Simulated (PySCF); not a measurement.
# Single-point calculation, with input and output: C$_{3}$H$_{6}$

The run: single-point calculation of C$_{3}$H$_{6}$. Method and program: HF/ANO-pVDZ, RHF, C-PCM solvent dimethylsulfoxide (PySCF 2.14.0).

The geometry comes from this level: PBE0-D4/def2-TZVP.

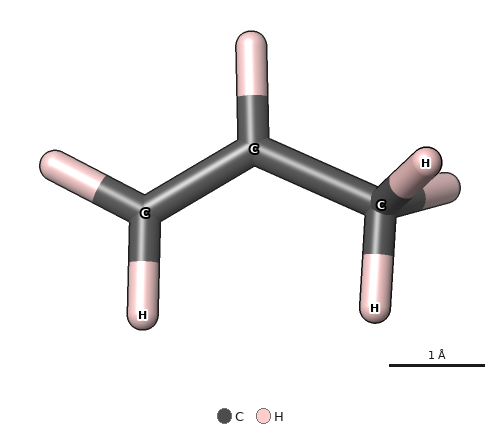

Fig. 1: The structure (stick view, seen at a tilt). Bond lengths as drawn: C–C 1.33 to 1.49 Å and C–H 1.08 to 1.09 Å.

## The input (input.py)
```python
from pyscf import gto, solvent
from pyscf import df

mol = gto.M(
    atom='''
C   -1.129400   0.554100  -0.580200
C    0.157600   0.266300  -0.447400
C    0.744900  -0.543600   0.656400
H   -1.864800   0.202700   0.137400
H   -1.495500   1.149800  -1.408200
H    0.857000   0.641500  -1.192300
H    1.261600  -1.425300   0.264300
H    1.490400   0.033400   1.212800
H   -0.021900  -0.879100   1.357300
''',
    spin=0,
    basis='ano-pvdz',
    max_memory=1860,
    verbose=4,
)

hf = mol.RHF()
hf = hf.density_fit(auxbasis=df.aug_etb(mol, beta=2.0))
hf = hf.PCM()
hf.with_solvent.method = 'C-PCM'
hf.with_solvent.eps = 46.826  # dimethylsulfoxide
hf.kernel()

etot = hf.e_tot
print('E(%s) = %.9f' % ('HF', etot))
```

Run on 1 thread of Intel Xeon (Granite Rapids), 64 GiB of memory available, shared host.

Command:
```bash
OMP_NUM_THREADS=1 python input.py
```

## Log
```
PySCF version 2.14.0

[INPUT] num. atoms = 9
[INPUT] num. electrons = 24
[INPUT] charge = 0
[INPUT] spin (= nelec alpha-beta = 2S) = 0
[INPUT] symmetry False subgroup None
[INPUT] Mole.unit = angstrom
[INPUT] Symbol           X                Y                Z      unit          X                Y                Z       unit  Magmom
[INPUT]  1 C     -1.129400000000   0.554100000000  -0.580200000000 AA   -2.134256685084   1.047097245622  -1.096419097473 Bohr   0.0
[INPUT]  2 C      0.157600000000   0.266300000000  -0.447400000000 AA    0.297820837231   0.503234066972  -0.845463468130 Bohr   0.0
[INPUT]  3 C      0.744900000000  -0.543600000000   0.656400000000 AA    1.407656990189  -1.027255121314   1.240416228165 Bohr   0.0
[INPUT]  4 H     -1.864800000000   0.202700000000   0.137400000000 AA   -3.523961277089   0.383047485449   0.259648369515 Bohr   0.0
[INPUT]  5 H     -1.495500000000   1.149800000000  -1.408200000000 AA   -2.826085419287   2.172807098025  -2.661112328613 Bohr   0.0
[INPUT]  6 H      0.857000000000   0.641500000000  -1.192300000000 AA    1.619495288752   1.212259308908  -2.253120458319 Bohr   0.0
[INPUT]  7 H      1.261600000000  -1.425300000000   0.264300000000 AA    2.384078478751  -2.693426645343   0.499454614723 Bohr   0.0
[INPUT]  8 H      1.490400000000   0.033400000000   1.212800000000 AA    2.816447816052   0.063116852560   2.291859843873 Bohr   0.0
[INPUT]  9 H     -0.021900000000  -0.879100000000   1.357300000000 AA   -0.041385002128  -1.661258236105   2.564925268872 Bohr   0.0

nuclear repulsion = 70.9981208949181
number of shells = 36
number of NR pGTOs = 603
number of NR cGTOs = 72
basis = ano-pvdz
ecp = {}
ETB for H: l = 0, exps = 0.145582 * 2^n , n = 0..9
ETB for H: l = 1, exps = 0.1706352835728883 * 2^n , n = 0..8
ETB for H: l = 2, exps = 0.2 * 2^n , n = 0..6
ETB for C: l = 0, exps = 0.1727 * 2^n , n = 0..13
ETB for C: l = 1, exps = 0.14607810239731348 * 2^n , n = 0..11
ETB for C: l = 2, exps = 0.12356 * 2^n , n = 0..10
ETB for C: l = 3, exps = 0.2010692219112612 * 2^n , n = 0..7
ETB for C: l = 4, exps = 0.3272 * 2^n , n = 0..4

******** <class 'pyscf.solvent._attach_solvent.PCMDFRHF'> ********
method = PCMDFRHF
initial guess = minao
damping factor = 0
level_shift factor = 0
DIIS = <class 'pyscf.scf.diis.CDIIS'>
diis_start_cycle = 1
diis_space = 8
diis_damp = 0
SCF conv_tol = 1e-09
SCF conv_tol_grad = None
SCF max_cycles = 50
direct_scf = False
******** <class 'pyscf.solvent.pcm.PCM'> (In testing) ********

WARN: PCM is an experimental feature. It is still in testing.
Features and APIs may be changed in the future.

lebedev_order = 29 (302 grids per sphere)
eps = 46.826
frozen = False
Set gradient conv threshold to 3.16228e-05
Initial guess from minao.
******** <class 'pyscf.df.df.DF'> ********
auxbasis = {'H': [[0, [np.float64(74.537984), 1]], [0, [np.float64(37.268992), 1]], [0, [np.float64(18.634496), 1]], [0, [np.float64(9.317248), 1]], [0, [np.float64(4.658624), 1]], [0, [np.float64(2.329312), 1]], [0, [np.float64(1.164656), 1]], [0, [np.float64(0.582328), 1]], [0, [np.float64(0.291164), 1]], [0, [np.float64(0.145582), 1]], [1, [np.float64(43.6826325946594), 1]], [1, [np.float64(21.8413162973297), 1]], [1, [np.float64(10.92065814866485), 1]], [1, [np.float64(5.460329074332425), 1]], [1, [np.float64(2.7301645371662127), 1]], [1, [np.float64(1.3650822685831063), 1]], [1, [np.float64(0.6825411342915532), 1]], [1, [np.float64(0.3412705671457766), 1]], [1, [np.float64(0.1706352835728883), 1]], [2, [np.float64(12.8), 1]], [2, [np.float64(6.4), 1]], [2, [np.float64(3.2), 1]], [2, [np.float64(1.6), 1]], [2, [np.float64(0.8), 1]], [2, [np.float64(0.4), 1]], [2, [np.float64(0.2), 1]]], 'C': [[0, [np.float64(1414.7584), 1]], [0, [np.float64(707.3792), 1]], [0, [np.float64(353.6896), 1]], [0, [np.float64(176.8448), 1]], [0, [np.float64(88.4224), 1]], [0, [np.float64(44.2112), 1]], [0, [np.float64(22.1056), 1]], [0, [np.float64(11.0528), 1]], [0, [np.float64(5.5264), 1]], [0, [np.float64(2.7632), 1]], [0, [np.float64(1.3816), 1]], [0, [np.float64(0.6908), 1]], [0, [np.float64(0.3454), 1]], [0, [np.float64(0.1727), 1]], [1, [np.float64(299.167953709698), 1]], [1, [np.float64(149.583976854849), 1]], [1, [np.float64(74.7919884274245), 1]], [1, [np.float64(37.39599421371225), 1]], [1, [np.float64(18.697997106856125), 1]], [1, [np.float64(9.348998553428062), 1]], [1, [np.float64(4.674499276714031), 1]], [1, [np.float64(2.3372496383570156), 1]], [1, [np.float64(1.1686248191785078), 1]], [1, [np.float64(0.5843124095892539), 1]], [1, [np.float64(0.29215620479462695), 1]], [1, [np.float64(0.14607810239731348), 1]], [2, [np.float64(126.52544), 1]], [2, [np.float64(63.26272), 1]], [2, [np.float64(31.63136), 1]], [2, [np.float64(15.81568), 1]], [2, [np.float64(7.90784), 1]], [2, [np.float64(3.95392), 1]], [2, [np.float64(1.97696), 1]], [2, [np.float64(0.98848), 1]], [2, [np.float64(0.49424), 1]], [2, [np.float64(0.24712), 1]], [2, [np.float64(0.12356), 1]], [3, [np.float64(25.736860404641433), 1]], [3, [np.float64(12.868430202320717), 1]], [3, [np.float64(6.434215101160358), 1]], [3, [np.float64(3.217107550580179), 1]], [3, [np.float64(1.6085537752900896), 1]], [3, [np.float64(0.8042768876450448), 1]], [3, [np.float64(0.4021384438225224), 1]], [3, [np.float64(0.2010692219112612), 1]], [4, [np.float64(5.2352), 1]], [4, [np.float64(2.6176), 1]], [4, [np.float64(1.3088), 1]], [4, [np.float64(0.6544), 1]], [4, [np.float64(0.3272), 1]]]}
PCM E_diel = -0.000235481438063533
Solvent Energy = -0.000235481438063533
init E= -117.464026856762
  HOMO = -0.256745793095721  LUMO = 0.0698188024550292  gap/eV = 8.88628
PCM E_diel = -0.00278878603022803
Solvent Energy = -0.00278878603022803
cycle= 1 E= -117.083594531706  delta_E= 0.38  |g|= 0.282  |ddm|= 3.73
  HOMO = -0.371901836062463  LUMO = 0.164649884966542  gap/eV = 14.60032
PCM E_diel = -0.00284711549377108
Solvent Energy = -0.00284711549377108
cycle= 2 E= -117.112571174367  delta_E= -0.029  |g|= 0.0794  |ddm|= 0.333
  HOMO = -0.357436588737934  LUMO = 0.1847108432789  gap/eV = 14.75258
PCM E_diel = -0.0028335847801306
Solvent Energy = -0.0028335847801306
cycle= 3 E= -117.114831762408  delta_E= -0.00226  |g|= 0.0302  |ddm|= 0.103
  HOMO = -0.360678567799344  LUMO = 0.181577756787177  gap/eV = 14.75555
PCM E_diel = -0.00285698342405809
Solvent Energy = -0.00285698342405809
cycle= 4 E= -117.115089274615  delta_E= -0.000258  |g|= 0.00417  |ddm|= 0.0296
  HOMO = -0.361189747782628  LUMO = 0.181150977789243  gap/eV = 14.75784
PCM E_diel = -0.00287292104733307
Solvent Energy = -0.00287292104733307
cycle= 5 E= -117.115096387784  delta_E= -7.11e-06  |g|= 0.00113  |ddm|= 0.00593
  HOMO = -0.360918294507386  LUMO = 0.181368089744644  gap/eV = 14.75636
PCM E_diel = -0.0028726118104211
Solvent Energy = -0.0028726118104211
cycle= 6 E= -117.115097042552  delta_E= -6.55e-07  |g|= 0.000325  |ddm|= 0.0021
  HOMO = -0.360922320487707  LUMO = 0.181364587225018  gap/eV = 14.75638
PCM E_diel = -0.00287421208194329
Solvent Energy = -0.00287421208194329
cycle= 7 E= -117.115097097187  delta_E= -5.46e-08  |g|= 7.02e-05  |ddm|= 0.000605
  HOMO = -0.360910720784665  LUMO = 0.181369065621144  gap/eV = 14.75618
PCM E_diel = -0.00287433183745026
Solvent Energy = -0.00287433183745026
cycle= 8 E= -117.115097101212  delta_E= -4.03e-09  |g|= 2.2e-05  |ddm|= 0.000195
  HOMO = -0.36090819823161  LUMO = 0.181370446098378  gap/eV = 14.75615
PCM E_diel = -0.00287425650351847
Solvent Energy = -0.00287425650351847
cycle= 9 E= -117.115097101597  delta_E= -3.85e-10  |g|= 9.16e-06  |ddm|= 5.09e-05
  HOMO = -0.360909326971194  LUMO = 0.181369568165426  gap/eV = 14.75616
```

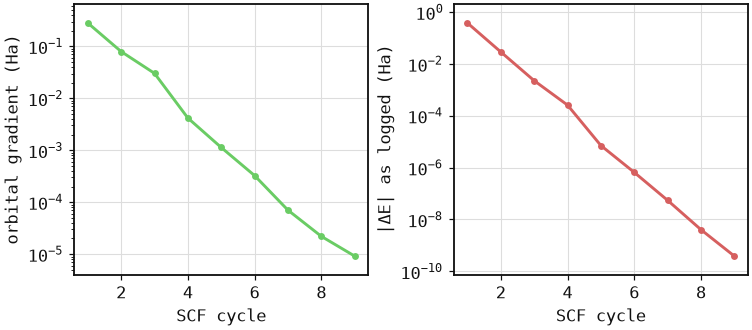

Fig. 2: Convergence of the self-consistent field: orbital gradient and size of the energy change against the SCF cycle. The residual falls at every step.

```
PCM E_diel = -0.00287423411508249
Solvent Energy = -0.00287423411508249
Extra cycle  E= -117.115097101656  delta_E= -5.87e-11  |g|= 4.43e-06  |ddm|= 1.54e-05
converged SCF energy = -117.115097101656
E(HF) = -117.115097102
```

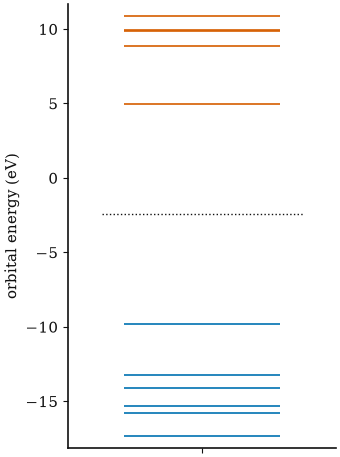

Fig. 3: Orbital energies near the frontier; the dotted line parts filled from empty levels, and levels within 0.02 eV of each other stand side by side. Highest filled −9.82 eV, lowest empty 4.94 eV, 14.76 eV apart.

## Summary

- outcome: converged
- total energy: −117.115097 hartree
- solvation energy: −0.002874 hartree
- basis functions: 72
- HOMO: −9.82 eV
- LUMO: 4.94 eV
- dipole moment: 0.53 D
- wall time: 68 s
- peak memory: 0.32 GiB

## Remarks

Settings chosen away from the usual ones: tied set to false; fitting set to etb (from def2-universal-jkfit).
